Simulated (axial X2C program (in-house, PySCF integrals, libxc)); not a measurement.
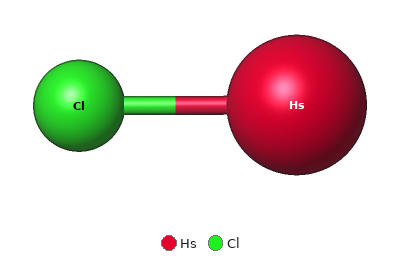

Figure 1. The molecule at the reference distance of 2.291 Å.

HsCl: relativistic diatomic calculation

HsCl, single determinant with M_S = 5/2 and |Λ| = 0. Level asked for: B97-3, spin-free X2C-1e, Hs dyall-cv3z, Cl dyall-av3z (cores contracted) (axial X2C program (in-house, PySCF integrals, libxc)).

### What the run reported

- outcome: not converged in a step after the SCF shown
- largest ⟨S²⟩ along the curve: 8.76
- hardware: 1 thread of INTEL XEON PLATINUM @ 2.30GHz (Emerald Rapids), 24 GiB of memory available, shared host
- wall time: 7.5 s
- peak memory: 1 GiB

### What went wrong

The SCF whose log is shown converged, but a later step did not. The run therefore gave no full result.

### The input
```
{"zs": [108, 17], "q": 0, "bas": ["dyall-cv3z", "dyall-av3z"], "levels": ["PBE0", "HF", "B97-3"], "cc": true, "r0": 2.33, "thr": -2.0, "nmax": 90, "npts": 10, "nst": 2, "ntry": 6}
```

The line is the task of a batch: nuclear charges, charge, bases, the levels to run, a first guess of the distance and further settings. This report covers B97-3 without spin-orbit coupling. The log is that of the reference distance 2.291 Å.

The run was one of a batch that the task file lists, launched with:
```bash
python <driver script> task.json out
```

### Log
```
spin-free X2C-1e  B97-3
basis functions 283  fitting functions 1249  grid points 5081
iter        total energy     max residual
   1     -43076.542153101     2.25e-01
   2     -43076.543402866     4.86e-03
   3     -43076.543566107     1.83e-02
   4     -43076.543583359     1.20e-03
   5     -43076.543591128     2.39e-03
   6     -43076.543591542     5.44e-04
   7     -43076.543591754     5.34e-04
   8     -43076.543591778     1.42e-04
   9     -43076.543591780     1.20e-05
converged
one-electron -58915.47141804  Coulomb 16107.97750504  exact exchange -183.20058128  xc functional -509.93000508  nuclear repulsion 424.08090757
```

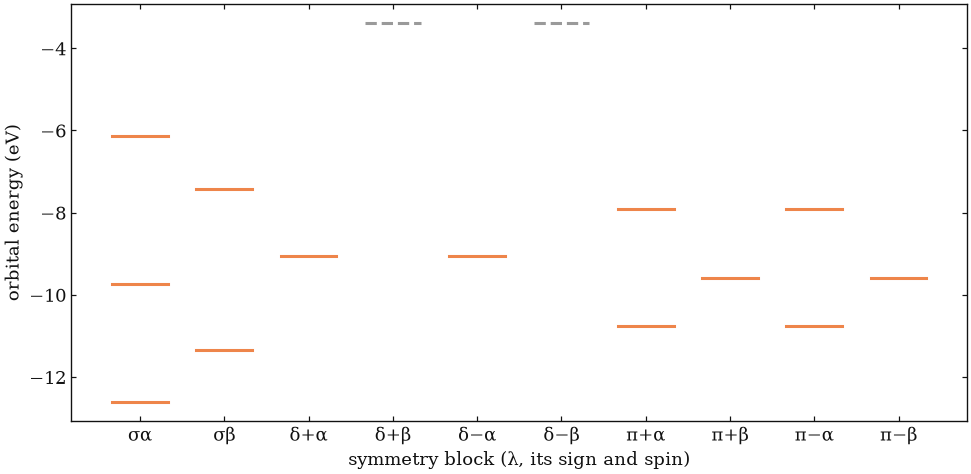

Figure 2. Orbital energies near the frontier at 2.29 Å, filled (solid) and empty (dashed); a label such as π−α means λ = −1 and α spin. The highest filled orbital (σα; 31 % Hs d, 28 % Hs p) lies at −6.13 eV, the lowest empty one (δ+β; 99 % Hs d) at −3.38 eV.
